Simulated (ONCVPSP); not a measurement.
**An ONCV potential for O, from input to tests**

Task: generate the file, and judge it by its errors in other configurations, its logarithmic derivatives, its ghosts and its cutoff.

The numbers are computed with ONCVPSP 4.0.1.1 (patched build) (PBE, scalar-relativistic, spin-unpolarised reference atom).

**1. Starting point**

The settings as typed:

- element: oxygen (O, Z = 8)
- type: optimised norm-conserving Vanderbilt (ONCV)
- frozen core: [He]
- valence charge: 6
- reference configuration: 2s2 2p4
- partial waves: 2s: rc 0.75 bohr, ncon 4, nbas 8, qcut 9.1 1/bohr, 2 projectors, debl 1 Ha; 2p: rc 1.30 bohr, ncon 3, nbas 6, qcut 11.2 1/bohr, 2 projectors, debl 1.8 Ha; d scattering state at 0.22 Ha: rc 1.05 bohr, ncon 4, nbas 9, qcut 10.6 1/bohr, 2 projectors, debl 2.5 Ha
- local potential: polynomial inside 0.50 bohr (lpopt 5, dvloc0 0 Ha)
- core correction: Teter function, fcfact 6, rcfact 1.75

The nodes and maxima of the atom's own shells, from an earlier all-electron run, set the scale for the radii.

All-electron outer shells of the reference configuration (PBE, scalar-relativistic, ld1.x):

| shell | level (eV) | outermost node (bohr) | outermost maximum (bohr) |
| --- | --- | --- | --- |
| 1s | -514.70 | – | 0.13 |
| 2s | -23.96 | 0.28 | 0.87 |
| 2p | -9.03 | – | 0.82 |

**2. The generation run**

Input file O.dat:

```
# ATOM AND REFERENCE CONFIGURATION
# atsym  z   nc   nv     iexc    psfile
  O 8.00    1    2        4      upf
#
#   n    l    f
    1    0    2.00
    2    0    2.00
    2    1    4.00
#
# PSEUDOPOTENTIAL AND OPTIMIZATION
# lmax
    2
#
#   l,   rc,      ep,       ncon, nbas, qcut
    0    0.75    0.00    4    8    9.10
    1    1.30    0.00    3    6   11.20
    2    1.05    0.22    4    9   10.60
#
# LOCAL POTENTIAL
# lloc, lpopt,  rc(5),   dvloc0
    4    5    0.50    0.00
#
# VANDERBILT-KLEINMAN-BYLANDER PROJECTORs
# l, nproj, debl
    0    2    1.00
    1    2    1.80
    2    2    2.50
#
# MODEL CORE CHARGE
# icmod, fcfact, rcfact
    3    6.00    1.75
#
# LOG DERIVATIVE ANALYSIS
# epsh1, epsh2, depsh
   -2.00    5.00    0.02
#
# OUTPUT GRID
# rlmax, drl
    6.00    0.01
#
# TEST CONFIGURATIONS
# ncnf
    4
# nvcnf
#   n    l    f
    2
    2    0    2.00
    2    1    3.00
#
    2
    2    0    2.00
    2    1    2.00
#
    2
    2    0    2.00
    2    1    1.00
#
    2
    2    0    1.00
    2    1    4.00
#
```

Command:

```sh
oncvpsp.x < O.dat > O.out
```

What the program wrote to O.out (without the consistency checks and plot data):

```text
ONCVPSP  (Optimized Norm-Conservinng Vanderbilt PSeudopotential)
scalar-relativistic version 4.0.1.1, modified

#   n    l    f        energy (Ha)
    1    0    2.00    -1.8914769E+01
    2    0    2.00    -8.8057190E-01
    2    1    4.00    -3.3186936E-01

Reference configufation results
  iterations    20
  all-electron total energy (Ha)   -7.50018258D+01

Begin loop to  construct optimized pseudo wave functions
and semi-local pseudopoentials for all angular momenta

   Wellstate for l =  0  n =  3
     eigenvalue =   0.1194
     asymptotic potential =   0.6194
     half-point radius =  7.0745

Calculating optimized projector #   1

 for l=   0

    Fraction of norm inside rc  0.230865
    Optimizing pswf for qcut=   9.07 a_B^-1,  ecut=  41.16 Ha
    Residual kinetic energy error=  9.45D-04 Ha

    Energy error per electron        Cutoff
         Ha          eV             Ha
         0.01000     0.27211       28.22
         0.00100     0.02721       40.87
         0.00010     0.00272      143.51
         0.00001     0.00027      285.73

Calculating optimized projector #   2

 for l=   0

    Fraction of norm inside rc  0.021144
    Optimizing pswf for qcut=   9.07 a_B^-1,  ecut=  41.16 Ha
    Residual kinetic energy error=  1.19D-04 Ha

    Energy error per electron        Cutoff
         Ha          eV             Ha
         0.01000     0.27211       10.84
         0.00100     0.02721       28.85
         0.00010     0.00272       42.94
         0.00001     0.00027      272.18

   Wellstate for l =  1  n =  4
     eigenvalue =   1.4681
     asymptotic potential =   1.9681
     half-point radius =  4.1309

Calculating optimized projector #   1

 for l=   1

    Fraction of norm inside rc  0.614672
    Optimizing pswf for qcut=  11.20 a_B^-1,  ecut=  62.77 Ha
    Residual kinetic energy error=  2.08D-07 Ha

    Energy error per electron        Cutoff
         Ha          eV             Ha
         0.01000     0.27211       29.37
         0.00100     0.02721       39.11
         0.00010     0.00272       46.94
         0.00001     0.00027       53.47

Calculating optimized projector #   2

 for l=   1

    Fraction of norm inside rc  0.077872
    Optimizing pswf for qcut=  11.20 a_B^-1,  ecut=  62.77 Ha
    Residual kinetic energy error=  2.13D-07 Ha

    Energy error per electron        Cutoff
         Ha          eV             Ha
         0.01000     0.27211       26.75
         0.00100     0.02721       37.65
         0.00010     0.00272       46.52
         0.00001     0.00027       53.62

   Wellstate for l =  2  n =  3
     eigenvalue =   0.2200
     asymptotic potential =   0.7200
     half-point radius = 10.1103

   Wellstate for l =  2  n =  4
     eigenvalue =   2.7200
     asymptotic potential =   3.2200
     half-point radius =  2.8146

Calculating optimized projector #   1

 for l=   2

    Fraction of norm inside rc  0.000421
    Optimizing pswf for qcut=  10.59 a_B^-1,  ecut=  56.09 Ha
    Residual kinetic energy error=  7.36D-09 Ha

    Energy error per electron        Cutoff
         Ha          eV             Ha
         0.01000     0.27211        0.72
         0.00100     0.02721        2.47
         0.00010     0.00272        8.53
         0.00001     0.00027       19.65

Calculating optimized projector #   2

 for l=   2

    Fraction of norm inside rc  0.079085
    Optimizing pswf for qcut=  10.59 a_B^-1,  ecut=  56.09 Ha
    Residual kinetic energy error=  5.26D-06 Ha

    Energy error per electron        Cutoff
         Ha          eV             Ha
         0.01000     0.27211       16.27
         0.00100     0.02721       29.64
         0.00010     0.00272       42.69
         0.00001     0.00027       53.36

Construct Vanderbilt / Kleinmman-Bylander projectors

B matrix Hermiticity error, ll=   0
   1   2    2.8957E-05

  Orthonormal projector coefficients  4.1412E+01  1.0268E+01

B matrix Hermiticity error, ll=   1
   1   2   -7.5262E-05

  Orthonormal projector coefficients -3.0304E+00 -2.0195E+00

B matrix Hermiticity error, ll=   2
   1   2    2.6178E-06

  Orthonormal projector coefficients -5.8364E+00 -2.2602E+00

Model core correction analysis
  based on d2Exc/dn_idn_j

d2excae - all-electron derivatives

   -5.340139D-02   -4.550065D-02
   -4.550282D-02   -4.343596D-02

d2excps - pseudofunction derivatives with no core correction

   -5.190709D-02   -4.741024D-02
   -4.741122D-02   -4.546874D-02

rms 2nd derivative error    1.847542E-03

rmatch, rhocmatch    0.3805   11.1065

Teter function model core charge with specified parameters

d2excps - pseudofunction derivatives with core correction

   -5.132335D-02   -4.559614D-02
   -4.559766D-02   -4.242517D-02

rms 2nd derivative error    1.157373E-03

Pseudoatom total energy  -15.845929

Diagnostic tests using Vanderbilt-Kleinman-Bylander pseudopotentials
  1 or more projectors used as specified by nproj input data

   l    rcore       rmatch      e in        delta e   norm test  slope test

   0   0.7525286   0.7753770  -0.8805719  -0.0000151   1.0000478   1.0000037
   0   0.7525286   0.7753770   0.1194281   0.0000268   1.0002019   1.0002019

   1   1.3047798   1.3443958  -0.3318694  -0.0000055   1.0000363   1.0000461
   1   1.3047798   1.3443958   1.4681307  -0.0000013   1.0001444   1.0001444

   2   1.0519859   1.0839265   0.2200000   0.0000067   1.0000645   1.0000645
   2   1.0519859   1.0839265   2.7200000   0.0000315   1.0001310   1.0001310

 Testing for bound ghosts
   n   l    E NL Schr. Eq   E Basis Diag.   E Cutoff

   1   0       -0.880587       -0.757827    459.40

   2   1       -0.331875       -0.322260     90.36

 Testing for highly-localized positive-energy ghosts
       l    <radius>/rc     E Basis Diag.   E Cutoff

Test configuration 0

   n   l     f        eae           eps        diff
   1   0  2.0000  -18.91476935
   2   0  2.0000   -0.88057190   -0.88058700   -1.51D-05
   2   1  4.0000   -0.33186936   -0.33187485   -5.50D-06

    Total energies and differences
      AE_ref= -7.50018258D+01  AE_tst= -7.50018258D+01  dif=  0.00D+00
      PS_ref= -1.58459291D+01  PS_tst= -1.58459291D+01  dif= -3.91D-14
      PSP excitation error=  3.91D-14

Test configuration 1

   n   l     f        eae           eps        diff
   1   0  2.0000  -19.60819054
   2   0  2.0000   -1.45761465   -1.45747883    1.36D-04
   2   1  3.0000   -0.89851879   -0.89750220    1.02D-03

    Total energies and differences
      AE_ref= -7.50018258D+01  AE_tst= -7.43980121D+01  dif=  6.04D-01
      PS_ref= -1.58459291D+01  PS_tst= -1.52424431D+01  dif=  6.03D-01
      PSP excitation error=  3.28D-04

Test configuration 2

   n   l     f        eae           eps        diff
   1   0  2.0000  -20.49678569
   2   0  2.0000   -2.14418580   -2.14251104    1.67D-03
   2   1  2.0000   -1.58911092   -1.58430372    4.81D-03

    Total energies and differences
      AE_ref= -7.50018258D+01  AE_tst= -7.31637494D+01  dif=  1.84D+00
      PS_ref= -1.58459291D+01  PS_tst= -1.40107294D+01  dif=  1.84D+00
      PSP excitation error=  2.88D-03

Test configuration 3

   n   l     f        eae           eps        diff
   1   0  2.0000  -21.56493167
   2   0  2.0000   -2.92121457   -2.91522201    5.99D-03
   2   1  1.0000   -2.38713604   -2.37346945    1.37D-02

    Total energies and differences
      AE_ref= -7.50018258D+01  AE_tst= -7.11841145D+01  dif=  3.82D+00
      PS_ref= -1.58459291D+01  PS_tst= -1.20397419D+01  dif=  3.81D+00
      PSP excitation error=  1.15D-02

Test configuration 4

   n   l     f        eae           eps        diff
   1   0  2.0000  -19.61220693
   2   0  1.0000   -1.46270236   -1.46311112   -4.09D-04
   2   1  4.0000   -0.90252812   -0.90279256   -2.64D-04

    Total energies and differences
      AE_ref= -7.50018258D+01  AE_tst= -7.38383737D+01  dif=  1.16D+00
      PS_ref= -1.58459291D+01  PS_tst= -1.46822937D+01  dif=  1.16D+00
      PSP excitation error= -1.83D-04
```

It took 5 s on 1 thread of Neoverse-N1, shared host.

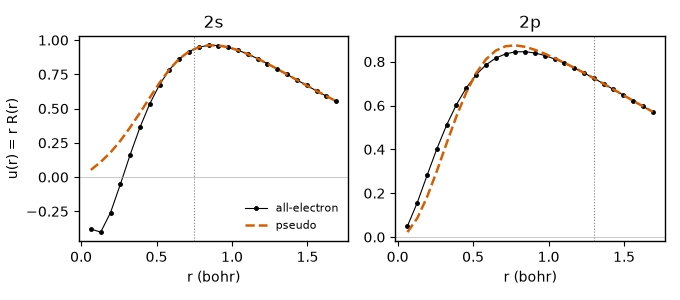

All-electron and pseudo partial waves (2s, 2p), with the matching radii dotted. The curves join 26 sampled radii.

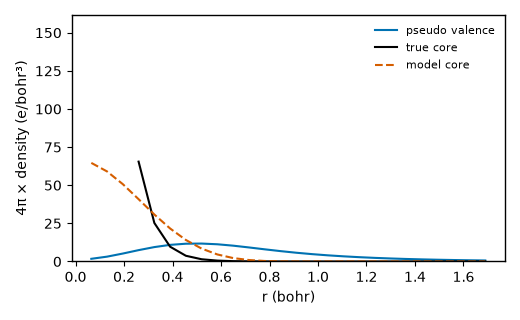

Valence density, true core and model core. The true core is left out near the nucleus, where the program caps it.

**3. Transferability, from the output's test configurations**

Excitation and ionisation energies from 2s2 2p4, with the error of the potential.

```tsv
valence configuration	charge	ΔE all-electron (eV)	error AE − PS (meV)
2s2 2p3	+1	16.431	+8.9
2s2 2p2	+2	50.017	+78
2s2 2p1	+3	103.885	+313
2s1 2p4	+1	31.659	-5.0
```

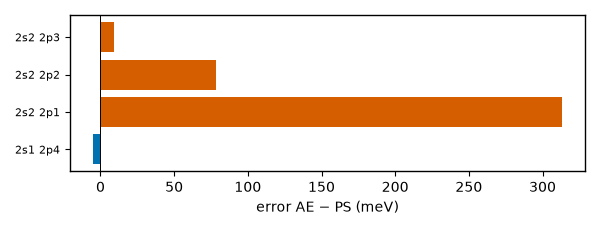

Error of the potential in each test configuration.

**4. Logarithmic derivatives**

Taken from the files of the generation run. The phase is arctan(r·R′/R) of the radial function R, unwrapped, with energies in Ha. A pole is an energy at which the radial function vanishes at the test radius. The pseudo phase is shifted by a multiple of π to meet the all-electron one at the reference energy. Levels narrower than the energy grid can be missing from the poles. The last column is the largest difference on the grid between −0.5 and +0.5 Ha.

| channel | radius (bohr) | reference (Ha) | poles AE | poles PS | window around the reference with phases within 0.05 rad (Ha) | largest difference near zero (rad) |
| --- | --- | --- | --- | --- | --- | --- |
| s | 0.76 | -0.88 | none | none | the whole range | 0.000 |
| p | 1.32 | -0.33 | 0.92 | 0.92 | the whole range | 0.000 |
| d | 1.06 | 0.22 | none | none | the whole range | 0.000 |

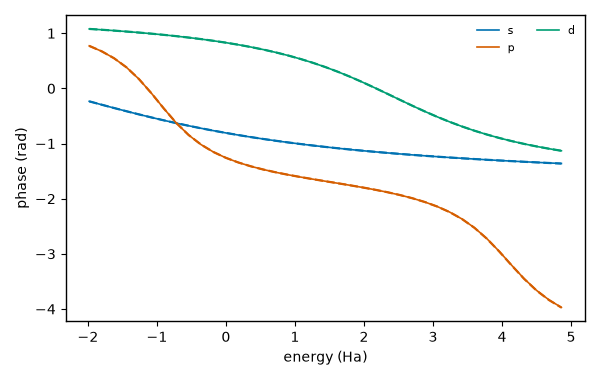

Phases by channel: all-electron solid, pseudo dashed.

**5. Plane-wave cutoff and ghosts**

From the same output: the cutoffs (Ha) at which the residual kinetic energy of the hardest occupied pseudo-wave falls to 1 and 0.1 mHa per electron are 41 Ha and 144 Ha.

The program's own ghost test: no bound ghost flagged; no localised positive-energy state flagged.

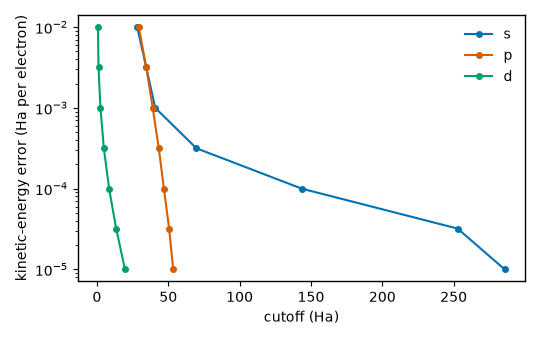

Convergence profile of the first projector's wave in each channel.

**6. Summary of results**

```
                                                quantity                  value
  cutoffs for 1 and 0.1 mHa per electron, occupied waves       41 Ha and 144 Ha
                                            bound ghosts             none found
                                          GHOST(+) flags     none at low energy
                            largest test error (AE − PS)  +313 meV, for 2s2 2p1
largest phase difference near zero energy, channels read              0.000 rad
 rms error of d²Exc/dn², without and with the model core      1.85 and 1.16 mHa
```

What this shows: By total energies transferability is poor: the largest error is 313 meV on 103.9 eV, for 2s2 2p1. That test lies far up in energy; among those under 40 eV, nearer to bonding, the largest error is 8.9 meV. It counts as hard, with 41 Ha needed at the looser tolerance. The tighter tolerance needs 144 Ha, and converged work needs a cutoff nearer that. The program's ghost test flags no bound state. Near zero energy the phases of the channels with partial waves agree within 0.001 rad.
